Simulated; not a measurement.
C₂H₇BO₂

The calculation's input:

```
crystal:
  periodic: [false, false, false]
  atoms:
    - {symbol: B, position_ang: [-0.197671, 0.792108, -0.437345]}
    - {symbol: O, position_ang: [0.477152, -0.709030, -0.363936]}
    - {symbol: C, position_ang: [-0.491182, -1.743189, -0.106511]}
    - {symbol: O, position_ang: [-0.553374, 1.207830, 0.858366]}
    - {symbol: C, position_ang: [0.642630, 1.831388, 0.304384]}
    - {symbol: H, position_ang: [1.106756, -0.669323, 0.367690]}
    - {symbol: H, position_ang: [-0.894192, 0.757890, -1.411274]}
    - {symbol: H, position_ang: [-1.163344, -1.744167, -0.960649]}
    - {symbol: H, position_ang: [0.024674, -2.699696, -0.031841]}
    - {symbol: H, position_ang: [-1.043989, -1.515286, 0.805338]}
    - {symbol: H, position_ang: [1.555355, 1.593048, 0.856864]}
    - {symbol: H, position_ang: [0.537084, 2.898427, 0.118914]}
basis:
  gaussian: {orbitals: def2-TZVPP}
hamiltonian: {xc: pbe0, dispersion: d4}
output: {orbitals: {seedname: orbitals}}
```

Launched as:

```sh
dft run in.yaml --threads 4 --pin off --events-out ev --progress --plain --max-ram 9574MiB
```

The product side of a reaction path; geometry: PBE0-D4/def2-TZVP.

Level of theory: RKS PBE0-D4/def2-TZVPP.

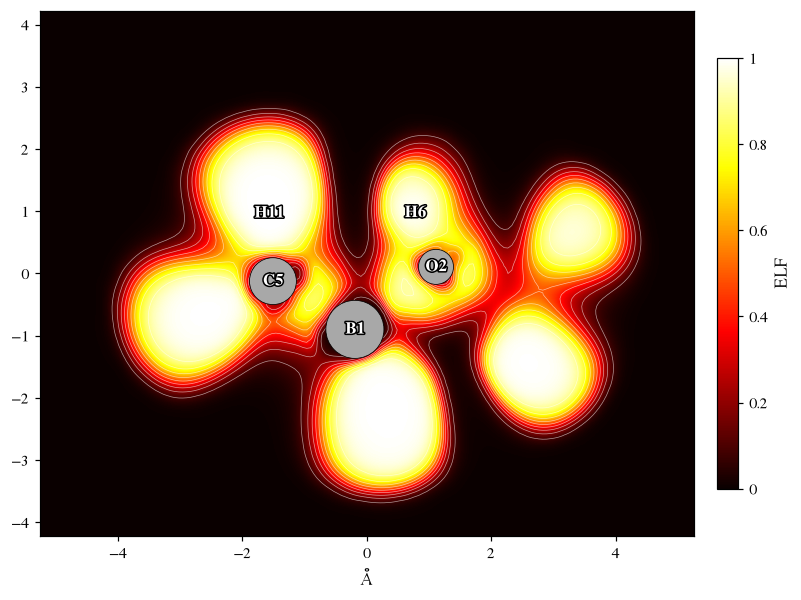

Figure 1. ELF on the plane of atoms B1, C5 and H11. Grey discs cover the atomic cores.

Interpret the plot.

Answer. Atoms in the plane: B, O, C and H.
C–B (1.53 Å): the ELF peaks at about 0.85 between the atoms; a covalent bond.
O–H (0.97 Å): the ELF climbs to about 1 towards the hydrogen, as it does in any bond to H (an ordinary covalent bond to hydrogen).
C–H (1.09 Å): the ELF climbs to about 1 towards the hydrogen; a covalent bond by its length.

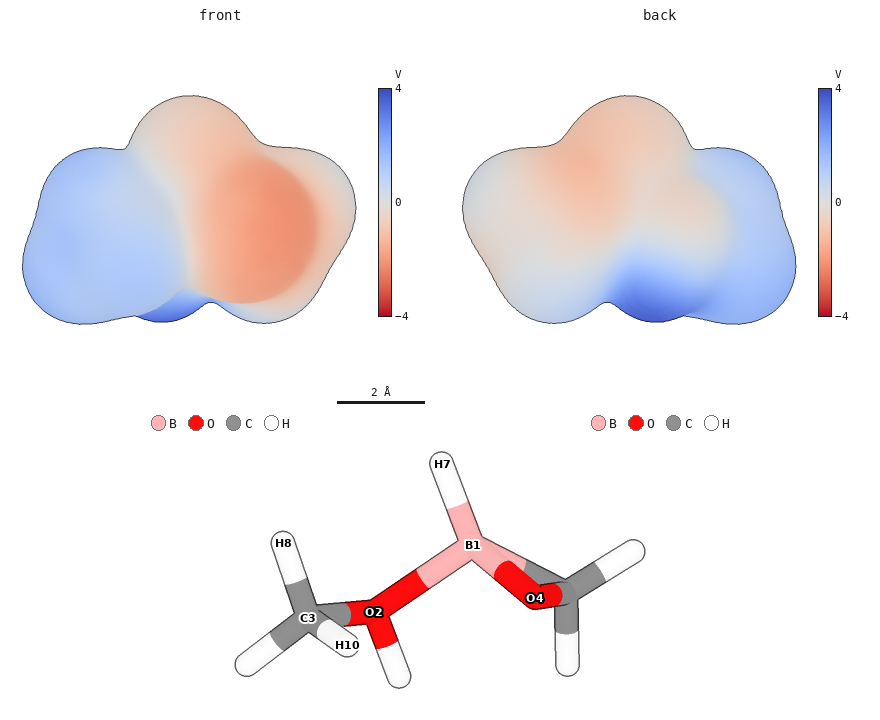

Figure 2. The electrostatic potential painted on the density surface at 0.002 e/bohr³, seen from the front and from behind; the colour scale runs from red (negative) to blue (positive). The bare structure is drawn below in the same view.

Where is the surface potential most negative and most positive?

Answer. The most negative region (about −2.1 V) lies over O4, the most positive (about +3.4 V) over H6. O4 is a likely acceptor of a hydrogen bond.

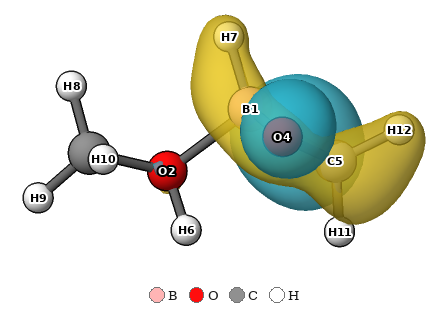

Figure 3. The HOMO at ±0.15 Å⁻³ᐟ² (yellow and cyan are the two phases), seen across its widest extent.

What is the character of this orbital?

Answer. It lies mainly on C5 (about 35 %), O4 (about 30 %) and B1 (about 20 %). Its energy is −6.84 eV.

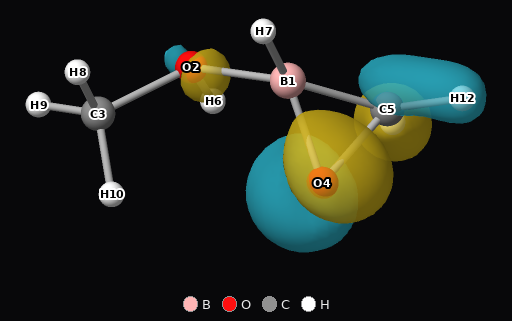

Figure 4. The HOMO−1 at ±0.2 Å⁻³ᐟ² (yellow and cyan are the two phases), seen from one side.

Describe this orbital and give its energy.

Answer. By Hirshfeld shares it lies mainly on O4 (about 60 %), C5 (about 15 %), B1 (about 10 %) and H11 (about 5 %). Its energy is −7.30 eV.

A run of the PBE0-D4/def2-TZVPP calculation behind this (12 atoms in its input) took 1.2 s of wall time on 4 threads of Intel Xeon 6975P-C. The host was shared, and the program was a development build.
